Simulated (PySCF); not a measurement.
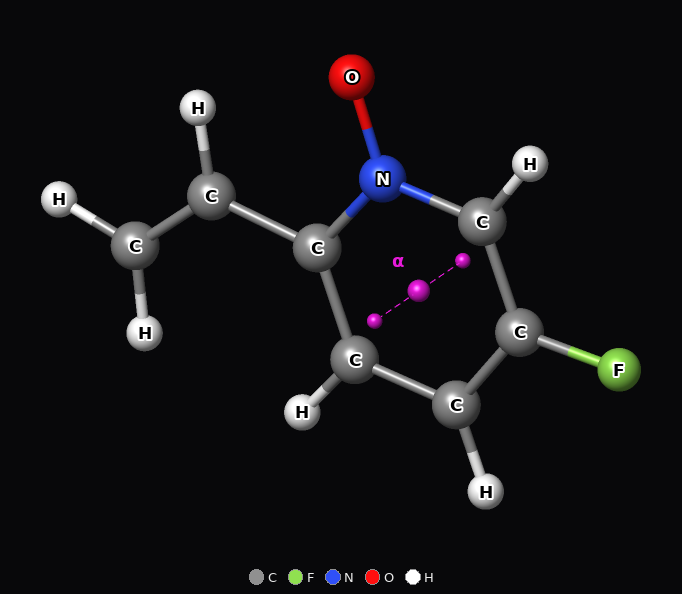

The small points mark where nucleus-independent chemical shifts (NICS) were computed: at the centre of each lettered ring and 1 Å above and below it. The geometry was computed by an optimisation with GFN2-xTB. No frequency run is at hand to confirm it as a minimum. Properties computed with GIAO PBE0/pcSseg-1 NMR shielding, non-relativistic, gas phase (PySCF 2.14.0).

Give NICS(0), NICS(1) and the out-of-plane component NICS(1)zz for each ring (means of the two sides).

| ring | members | NICS(0) | NICS(1) | NICS(1)zz |
| --- | --- | --- | --- | --- |
| α | C5N | −7.2 | −8.1 | −18.2 |

Values in ppm.

> What do the values say about the ring currents?

Ring α: diatropic, as in an aromatic ring. NICS is one index among several.

The PBE0/pcSseg-1 NMR shielding run behind this (16 atoms in its input) needed 2.1 min (wall time) on one thread (processor not recorded).
